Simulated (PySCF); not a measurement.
## Run report: Sb⁺, atomic calculation

System: Sb⁺, configuration 1s2 2s2 2p6 3s2 3p6 3d10 4s2 4p6 4d10 5s2 5p2, multiplicity 3.
Method: unrestricted TPSS, jorge-DZP-DKH, spin-free X2C-1e, Gaussian nucleus (PySCF).

## The program's output (extracts)
```
damping factor = 0
level_shift factor = 0
DIIS = <class 'pyscf.scf.diis.CDIIS'>
diis_start_cycle = 1
diis_space = 10
diis_damp = 0
SCF conv_tol = 1e-09
SCF conv_tol_grad = None
number electrons alpha = 26  beta = 24
XC functionals = TPSS
    J. Tao, J. P. Perdew, V. N. Staroverov, and G. E. Scuseria.,  Phys. Rev. Lett. 91, 146401 (2003)
    J. P. Perdew, J. Tao, V. N. Staroverov, and G. E. Scuseria.,  J. Chem. Phys. 120, 6898 (2004)
    J. Tao, J. P. Perdew, V. N. Staroverov, and G. E. Scuseria.,  Phys. Rev. Lett. 91, 146401 (2003)
    J. P. Perdew, J. Tao, V. N. Staroverov, and G. E. Scuseria.,  J. Chem. Phys. 120, 6898 (2004)
cycle= 1 E= -6472.48462311286  delta_E= -0.00664  |g|= 0.00712  |ddm|= 0.29
cycle= 2 E= -6472.48463366226  delta_E= -1.05e-05  |g|= 0.00186  |ddm|= 0.0195
cycle= 3 E= -6472.4846347823  delta_E= -1.12e-06  |g|= 0.000499  |ddm|= 0.00577
cycle= 4 E= -6472.48463484832  delta_E= -6.6e-08  |g|= 9.69e-06  |ddm|= 0.000988
cycle= 5 E= -6472.48463484834  delta_E= -2.18e-11  |g|= 6.52e-07  |ddm|= 1.16e-05
converged SCF energy = -6472.48463484834  <S^2> = 2.000614  2S+1 = 3.0004093
```

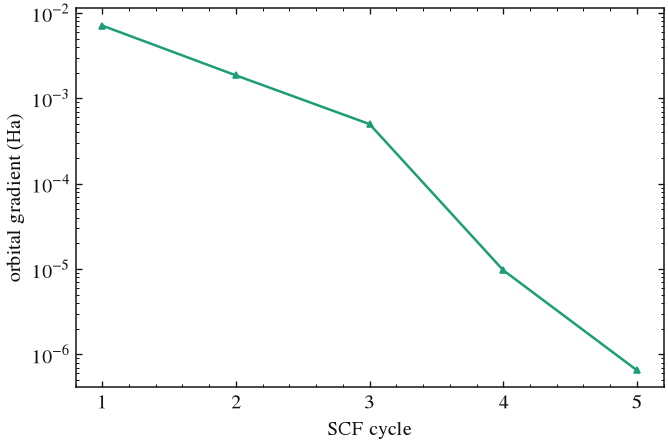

Convergence: orbital gradient against the SCF cycle. The residual falls at every step. It goes from 0.0071 to 6.5×10⁻⁷ in 5 steps.

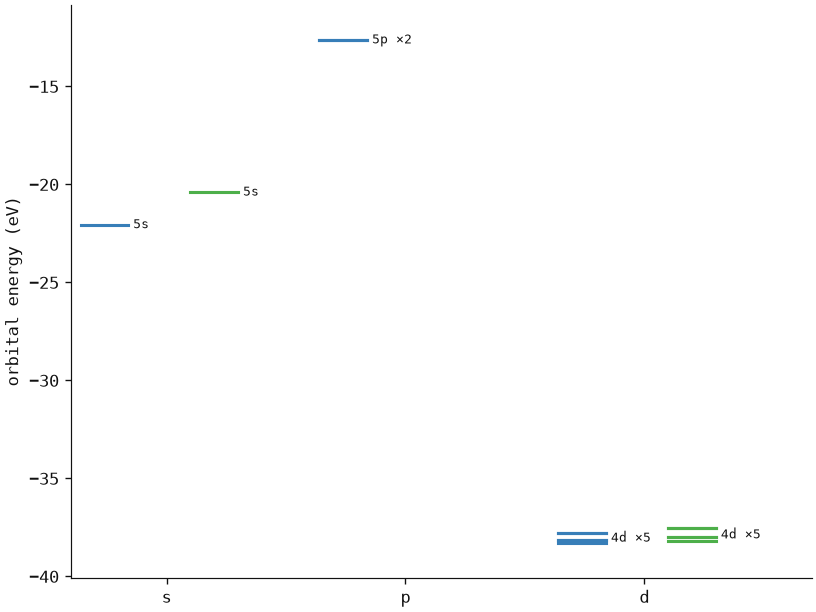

Orbital energies of the mean field, from the top down to −38.3 eV, by angular momentum, α spin at the left of each column and β at the right; ×n counts the orbitals under one label. The highest filled orbital is 5p α at −12.6 eV, the lowest empty one p α at −12.3 eV.

## Input
```python
from pyscf import gto, scf, dft, mp, cc
import basis_set_exchange as bse
mol = gto.M(atom="Sb 0 0 0", charge=1, spin=2, symmetry="D2h",
            basis=gto.basis.parse(bse.get_basis("jorge-DZP-DKH", elements=["Sb"], fmt="nwchem", header=False)),
            nucmod="G")
mf = dft.UKS(mol, xc="TPSS").sfx2c1e()
mf.irrep_nelec = {'Ag': (9, 9), 'B1g': (2, 2), 'B2g': (2, 2), 'B3g': (2, 2), 'B1u': (4, 3), 'B2u': (4, 3), 'B3u': (3, 3)}
mf.kernel()
```

The script is an equivalent of what the driver set up; the driver started from orbitals of its own, so the log can be shorter than this script's would be, and it computed the properties (radii, ⟨L²⟩, response) afterwards. It also set what the script leaves out: hgrid = 0.3. It held the occupations shell by shell, which the script's counts by irreducible representation don't always enforce.

The run was one of a batch that the task file lists, launched with:
```bash
OMP_NUM_THREADS=1 python <driver script> TASK.json OUT
```

## What the run reported

- outcome: converged
- total energy: −6472.4846 hartree
- ⟨S²⟩: 2.001
- ⟨L²⟩: 2.00
- SCF iterations: 5
- hardware: 1 thread of Intel Xeon @ 2.90GHz, 163 GiB of memory available, shared host

## What is odd here

This input holds a deliberate oddity: radial grid too coarse. The program ran to the end. Its numbers are those of this setting; this run alone doesn't show how far the oddity moves them.

The PySCF run behind this took 0.45 s on one thread of Intel Xeon Platinum 8375C. The machine was shared with other jobs. Work shared with other runs, such as the integrals, isn't counted.
